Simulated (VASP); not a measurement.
## Single-point calculation of GaN

The run: single-point calculation of GaN (P6₃mc, 4 atoms in the cell). Method and program: DFT, plane waves, PAW, settings varied from a PBE run (VASP 6.6.1).

The structure was built on a prototype by a generator. The geometry comes from this level: r2SCAN (a point of a series of strains).

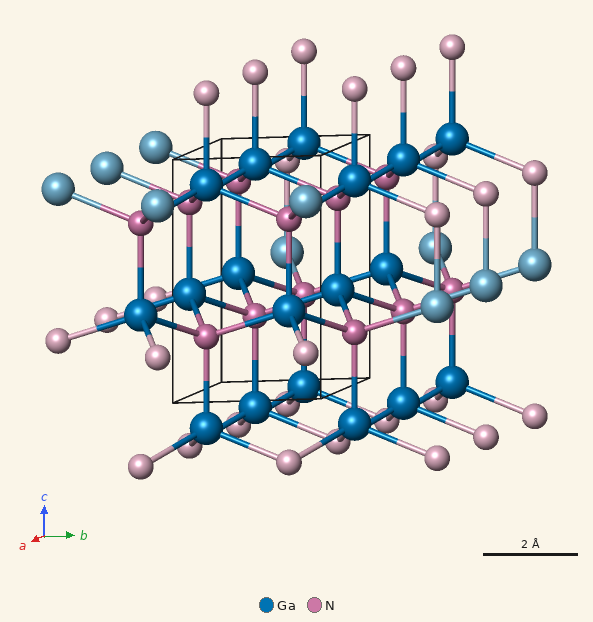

Fig. 1: The structure as given in the input (ball-and-stick view of the cell of the calculation, repeated 3 × 2 × 1, seen slightly off an axis; neighbours outside the cell are drawn fainter).

Summary:

| quantity | value |
| --- | --- |
| outcome | converged |
| space group (tolerance 0.01 Å) | P6₃mc (186) |
| electrons treated | 36 |
| free energy | −24.3273 eV |
| Fermi energy | 5.406 eV |
| pressure | 0.71 GPa |
| largest force (length of the vector) | 0.001 eV/Å |
| hardware | 1 CPU thread, shared host |
| wall time | 3.5 min |
| peak memory | 0.3 GiB |

Remarks:

Settings chosen away from the usual ones: ISPIN = 2; MAGMOM = -3 -3 -3 3; NELM = 70.

INCAR:
```
ENCUT = 520.000000
SIGMA = 0.020000
EDIFF = 1.00e-07
GGA = PE
PREC = Accurate
IBRION = -1
ISIF = 2
ISMEAR = -1
NBANDS = 26
NSW = 0
LASPH = .TRUE.
LCHARG = .FALSE.
LWAVE = .FALSE.
LREAL = .FALSE.
ISPIN = 2
MAGMOM = -3 -3 -3 3
NELM = 70
```

KPOINTS:
```
KPOINTS created by Atomic Simulation Environment
0
Gamma
12 12 6
0 0 0
```

POSCAR:
```
Ga N
 1.0000000000000000
     3.2149808698916900   -0.0000000000288676    0.0000000000000000
    -1.6074904349208452    2.7842551060216305    0.0000000000000000
     0.0000000000000000    0.0000000000000000    5.2354614815999998
 Ga  N
   2   2
Cartesian
  0.0000000000166665  1.8561700706714648 -0.0046428653555053
  1.6074904349541779  0.9280850353212985  2.6130878754444948
  0.0000000000166665  1.8561700706714648  1.9679409209555054
  1.6074904349541779  0.9280850353212985  4.5856716617555060
```

Command:
```bash
mpirun -np 1 vasp_std
```

OSZICAR:
```
N       E                     dE             d eps       ncg     rms          rms(c)
DAV:   1     0.291530371726E+03    0.29153E+03   -0.17310E+04 11268   0.254E+03
DAV:   2     0.177806502142E+02   -0.27375E+03   -0.25880E+03 11360   0.493E+02
DAV:   3    -0.177483961703E+02   -0.35529E+02   -0.34969E+02 12198   0.144E+02
DAV:   4    -0.190168607271E+02   -0.12685E+01   -0.12630E+01 12496   0.290E+01
DAV:   5    -0.190440682936E+02   -0.27208E-01   -0.27173E-01 12722   0.408E+00    0.328E+01
DAV:   6    -0.231205711892E+02   -0.40765E+01   -0.98867E+00 15478   0.559E+01    0.110E+01
DAV:   7    -0.242977115720E+02   -0.11771E+01   -0.26890E+00 12792   0.184E+01    0.354E+00
DAV:   8    -0.243338948663E+02   -0.36183E-01   -0.21526E-01 12762   0.462E+00    0.190E+00
DAV:   9    -0.243261524434E+02    0.77424E-02   -0.35612E-02 14080   0.205E+00    0.720E-01
DAV:  10    -0.243269547692E+02   -0.80233E-03   -0.60698E-03 13950   0.122E+00    0.235E-01
DAV:  11    -0.243270585770E+02   -0.10381E-03   -0.15145E-03 15762   0.459E-01    0.113E-01
DAV:  12    -0.243272539040E+02   -0.19533E-03   -0.33174E-04 11288   0.145E-01    0.496E-02
DAV:  13    -0.243273361612E+02   -0.82257E-04   -0.69110E-05 11182   0.717E-02    0.191E-02
DAV:  14    -0.243273413562E+02   -0.51950E-05   -0.71924E-06 13494   0.312E-02    0.680E-03
DAV:  15    -0.243273430488E+02   -0.16926E-05   -0.45728E-06 11324   0.167E-02    0.516E-03
DAV:  16    -0.243273431684E+02   -0.11954E-06   -0.37998E-07 11200   0.991E-03    0.310E-03
DAV:  17    -0.243273430970E+02    0.71362E-07   -0.11109E-07  8330   0.392E-03
   1 F= -.24327343E+02 E0= -.24327343E+02  d E =-.363464E-10  mag=     0.0000
```

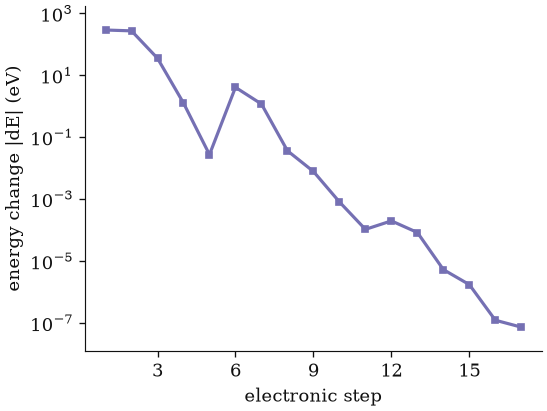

Fig. 2: Convergence of the self-consistent field: energy change |dE| against the electronic step. It takes 17 electronic steps. The density is held fixed in the first few steps, and dE rises again when its update begins.

Parts of OUTCAR:
```
k-points           NKPTS =    100   k-points in BZ     NKDIM =    100   number of bands    NBANDS=     26

   NELECT =      36.0000    total number of electrons

   dimension x,y,z NGX =    24 NGY =   24 NGZ =   40
   dimension x,y,z NGXF=    48 NGYF=   48 NGZF=   80

  energy-cutoff  :      520.00
  volume of cell :       46.86
      direct lattice vectors                 reciprocal lattice vectors
     3.214980870 -0.000000000  0.000000000     0.311043841  0.179581246  0.000000000
    -1.607490435  2.784255106  0.000000000     0.000000000  0.359162491  0.000000000
     0.000000000  0.000000000  5.235461482     0.000000000  0.000000000  0.191005130

 k-points in reciprocal lattice and weights: KPOINTS created by Atomic Simulation Env
   0.00000000  0.00000000  0.00000000       0.001
   0.08333333 -0.00000000  0.00000000       0.007
   0.16666667 -0.00000000  0.00000000       0.007
   0.25000000 -0.00000000  0.00000000       0.007
   0.33333333 -0.00000000  0.00000000       0.007
   0.41666667  0.00000000  0.00000000       0.007
   0.50000000 -0.00000000  0.00000000       0.003
   0.08333333  0.08333333  0.00000000       0.007
   0.16666667  0.08333333  0.00000000       0.014
   0.25000000  0.08333333  0.00000000       0.014
   0.33333333  0.08333333  0.00000000       0.014
   0.41666667  0.08333333  0.00000000       0.014
   0.16666667  0.16666667  0.00000000       0.007
   0.25000000  0.16666667  0.00000000       0.014
   0.33333333  0.16666667  0.00000000       0.014
   0.41666667  0.16666667  0.00000000       0.007
   0.25000000  0.25000000  0.00000000       0.007
   0.33333333  0.25000000  0.00000000       0.014
   0.33333333  0.33333333  0.00000000       0.002
   0.00000000  0.00000000  0.16666667       0.002
   0.08333333 -0.00000000  0.16666667       0.007
  -0.00000000  0.08333333  0.16666667       0.007
   0.16666667 -0.00000000  0.16666667       0.007
  -0.00000000  0.16666667  0.16666667       0.007
   0.25000000 -0.00000000  0.16666667       0.007
  -0.00000000  0.25000000  0.16666667       0.007
   0.33333333 -0.00000000  0.16666667       0.007
  -0.00000000  0.33333333  0.16666667       0.007
   0.41666667  0.00000000  0.16666667       0.007
  -0.00000000  0.41666667  0.16666667       0.007
   0.50000000 -0.00000000  0.16666667       0.007
   0.08333333  0.08333333  0.16666667       0.014
   0.16666667  0.08333333  0.16666667       0.014
  -0.08333333  0.25000000  0.16666667       0.014
   0.25000000  0.08333333  0.16666667       0.014
  -0.08333333  0.33333333  0.16666667       0.014
   0.33333333  0.08333333  0.16666667       0.014
  -0.08333333  0.41666667  0.16666667       0.014
   0.41666667  0.08333333  0.16666667       0.014
  -0.08333333  0.50000000  0.16666667       0.014
   0.16666667  0.16666667  0.16666667       0.014
   0.25000000  0.16666667  0.16666667       0.014
  -0.16666667  0.41666667  0.16666667       0.014
   0.33333333  0.16666667  0.16666667       0.014
  -0.16666667  0.50000000  0.16666667       0.014
   0.41666667  0.16666667  0.16666667       0.014
   0.25000000  0.25000000  0.16666667       0.014
   0.33333333  0.25000000  0.16666667       0.014
  -0.25000000 -0.41666667  0.16666667       0.014
   0.33333333  0.33333333  0.16666667       0.005
   0.00000000  0.00000000  0.33333333       0.002
   0.08333333 -0.00000000  0.33333333       0.007
  -0.00000000  0.08333333  0.33333333       0.007
   0.16666667 -0.00000000  0.33333333       0.007
  -0.00000000  0.16666667  0.33333333       0.007
   0.25000000 -0.00000000  0.33333333       0.007
  -0.00000000  0.25000000  0.33333333       0.007
   0.33333333 -0.00000000  0.33333333       0.007
  -0.00000000  0.33333333  0.33333333       0.007
   0.41666667  0.00000000  0.33333333       0.007
  -0.00000000  0.41666667  0.33333333       0.007
   0.50000000 -0.00000000  0.33333333       0.007
   0.08333333  0.08333333  0.33333333       0.014
   0.16666667  0.08333333  0.33333333       0.014
  -0.08333333  0.25000000  0.33333333       0.014
   0.25000000  0.08333333  0.33333333       0.014
  -0.08333333  0.33333333  0.33333333       0.014
   0.33333333  0.08333333  0.33333333       0.014
  -0.08333333  0.41666667  0.33333333       0.014
   0.41666667  0.08333333  0.33333333       0.014
  -0.08333333  0.50000000  0.33333333       0.014
   0.16666667  0.16666667  0.33333333       0.014
   0.25000000  0.16666667  0.33333333       0.014
  -0.16666667  0.41666667  0.33333333       0.014
   0.33333333  0.16666667  0.33333333       0.014
  -0.16666667  0.50000000  0.33333333       0.014
   0.41666667  0.16666667  0.33333333       0.014
   0.25000000  0.25000000  0.33333333       0.014
   0.33333333  0.25000000  0.33333333       0.014
  -0.25000000 -0.41666667  0.33333333       0.014
   0.33333333  0.33333333  0.33333333       0.005
   0.00000000  0.00000000  0.50000000       0.001
   0.08333333 -0.00000000  0.50000000       0.007
   0.16666667 -0.00000000  0.50000000       0.007
   0.25000000 -0.00000000  0.50000000       0.007
   0.33333333 -0.00000000  0.50000000       0.007
   0.41666667  0.00000000  0.50000000       0.007
   0.50000000 -0.00000000  0.50000000       0.003
   0.08333333  0.08333333  0.50000000       0.007
   0.16666667  0.08333333  0.50000000       0.014
   0.25000000  0.08333333  0.50000000       0.014
   0.33333333  0.08333333  0.50000000       0.014
   0.41666667  0.08333333  0.50000000       0.014
   0.16666667  0.16666667  0.50000000       0.007
   0.25000000  0.16666667  0.50000000       0.014
   0.33333333  0.16666667  0.50000000       0.014
   0.41666667  0.16666667  0.50000000       0.007
   0.25000000  0.25000000  0.50000000       0.007
   0.33333333  0.25000000  0.50000000       0.014
   0.33333333  0.33333333  0.50000000       0.002

 E-fermi :   5.4063

 k-point     1 :       0.0000    0.0000    0.0000
  band No.  band energies     occupation
      1     -10.7183      1.00000
      2      -9.8829      1.00000
      3      -8.3757      1.00000
      4      -8.3613      1.00000
      5      -8.3613      1.00000
      6      -8.3048      1.00000
      7      -8.3048      1.00000
      8      -8.1285      1.00000
      9      -8.1285      1.00000
     10      -8.0374      1.00000
     11      -8.0374      1.00000
     12      -6.8000      1.00000
     13      -1.8361      1.00000
     14       4.0446      1.00000
     15       4.0446      1.00000
     16       5.0115      1.00000
     17       5.0461      1.00000
     18       5.0461      1.00000
     19       6.7871      0.00000
     20       9.1310      0.00000
     21      14.0933      0.00000
     22      14.7924      0.00000
     23      14.7924      0.00000
     24      15.5981      0.00000
     25      16.5589      0.00000
     26      16.5589      0.00000

 k-point     2 :       0.0833   -0.0000    0.0000
  band No.  band energies     occupation
      1     -10.6535      1.00000
      2      -9.8669      1.00000
      3      -8.3698      1.00000
      4      -8.3519      1.00000
      5      -8.3378      1.00000
      6      -8.2976      1.00000
      7      -8.2922      1.00000
      8      -8.1338      1.00000
      9      -8.1292      1.00000
     10      -8.0481      1.00000
     11      -8.0359      1.00000
     12      -6.7530      1.00000
     13      -1.7400      1.00000
     14       3.5358      1.00000
     15       3.9040      1.00000
     16       4.4024      1.00000
     17       4.9465      1.00000
     18       4.9858      1.00000
     19       7.3824      0.00000
     20       9.5665      0.00000
     21      13.9197      0.00000
     22      14.3080      0.00000
     23      14.9684      0.00000
     24      15.6885      0.00000
     25      16.2143      0.00000
     26      16.7088      0.00000

 k-point     3 :       0.1667   -0.0000    0.0000
  band No.  band energies     occupation
      1     -10.4782      1.00000
      2      -9.8279      1.00000
      3      -8.3473      1.00000
      4      -8.3292      1.00000
      5      -8.2837      1.00000
      6      -8.2575      1.00000
      7      -8.2518      1.00000
      8      -8.1482      1.00000
      9      -8.1273      1.00000
     10      -8.0704      1.00000
     11      -8.0322      1.00000
     12      -6.6209      1.00000
     13      -1.4635      1.00000
     14       2.3924      1.00000
     15       3.3139      1.00000
     16       3.5531      1.00000
     17       4.7366      1.00000
     18       4.8109      1.00000
     19       8.3276      0.00000
     20      10.4034      0.00000
     21      13.0909      0.00000
     22      13.8506      0.00000
     23      15.2896      0.00000
     24      15.3611      0.00000
     25      16.2326      0.00000
     26      17.0627      0.00000

 k-point     4 :       0.2500   -0.0000    0.0000
  band No.  band energies     occupation
      1     -10.2504      1.00000
      2      -9.7855      1.00000
      3      -8.3240      1.00000
      4      -8.3066      1.00000
      5      -8.2446      1.00000
      6      -8.2104      1.00000
      7      -8.1641      1.00000
      8      -8.1354      1.00000
      9      -8.1136      1.00000
     10      -8.0274      1.00000
     11      -8.0258      1.00000
     12      -6.4345      1.00000
     13      -1.0607      1.00000
     14       1.1524      1.00000
     15       2.1922      1.00000
     16       3.1285      1.00000
     17       4.3636      1.00000
     18       4.5644      1.00000
     19       9.1775      0.00000
     20      10.8234      0.00000
     21      12.3231      0.00000
     22      13.4467      0.00000
     23      15.0208      0.00000
     24      15.6035      0.00000
     25      16.3296      0.00000
     26      17.5322      0.00000

 k-point     5 :       0.3333   -0.0000    0.0000
  band No.  band energies     occupation
      1     -10.0501      1.00000
      2      -9.7549      1.00000
      3      -8.3117      1.00000
      4      -8.2952      1.00000
      5      -8.2175      1.00000
      6      -8.1651      1.00000
      7      -8.1628      1.00000
      8      -8.1334      1.00000
      9      -8.0857      1.00000
     10      -8.0216      1.00000
     11      -7.6947      1.00000
     12      -6.2671      1.00000
     13      -0.7920      1.00000
     14       0.3021      1.00000
     15       1.1937      1.00000
     16       2.7466      1.00000
     17       3.8313      1.00000
     18       4.3195      1.00000
     19       9.7788      0.00000
     20      10.6405      0.00000
     21      11.6974      0.00000
     22      13.3061      0.00000
     23      15.1575      0.00000
     24      15.5338      0.00000
     25      16.5156      0.00000
     26      17.9707      0.00000

 [... the levels of 94 k-points are left out ...]

 k-point   100 :       0.3333    0.3333    0.5000
  band No.  band energies     occupation
      1      -9.7276      1.00000
      2      -9.7276      1.00000
      3      -8.2492      1.00000
      4      -8.2492      1.00000
      5      -8.2353      1.00000
      6      -8.2353      1.00000
      7      -8.1085      1.00000
      8      -8.1084      1.00000
      9      -8.0862      1.00000
     10      -8.0862      1.00000
     11      -6.3702      1.00000
     12      -6.3702      1.00000
     13      -0.9972      1.00000
     14      -0.9972      1.00000
     15       0.9916      1.00000
     16       0.9916      1.00000
     17       3.6222      1.00000
     18       3.6222      1.00000
     19      11.2980      0.00000
     20      11.2980      0.00000
     21      12.3092      0.00000
     22      12.3092      0.00000
     23      13.8817      0.00000
     24      13.8817      0.00000
     25      18.8945      0.00000
     26      18.9163      0.00000

  Total        0.1917105      0.1917105      0.2370430     -0.0000000      0.0000000     -0.0000000
  in kB        6.5541168      6.5541168      8.1039218     -0.0000000      0.0000000     -0.0000000
  external PRESSURE =       7.0707185 kB  Pullay stress =       0.0000000 kB

 POSITION                                       TOTAL-FORCE (eV/Angst)
 -----------------------------------------------------------------------------------
      0.00000      1.85617      5.23082        -0.000000     -0.000000     -0.000732
      1.60749      0.92809      2.61309         0.000000     -0.000000     -0.000742
      0.00000      1.85617      1.96794        -0.000000      0.000000      0.000741
      1.60749      0.92809      4.58567         0.000000     -0.000000      0.000733
 -----------------------------------------------------------------------------------
    total drift:                               -0.000001     -0.000001     -0.001447

  FREE ENERGIE OF THE ION-ELECTRON SYSTEM (eV)
  ---------------------------------------------------
  free  energy   TOTEN  =       -24.3273430970 eV

  energy  without entropy=      -24.3273430970  energy(sigma->0) =      -24.32734310
```

Hardware used: one MPI rank of Intel Xeon Platinum 8488C. The machine was shared with other jobs.
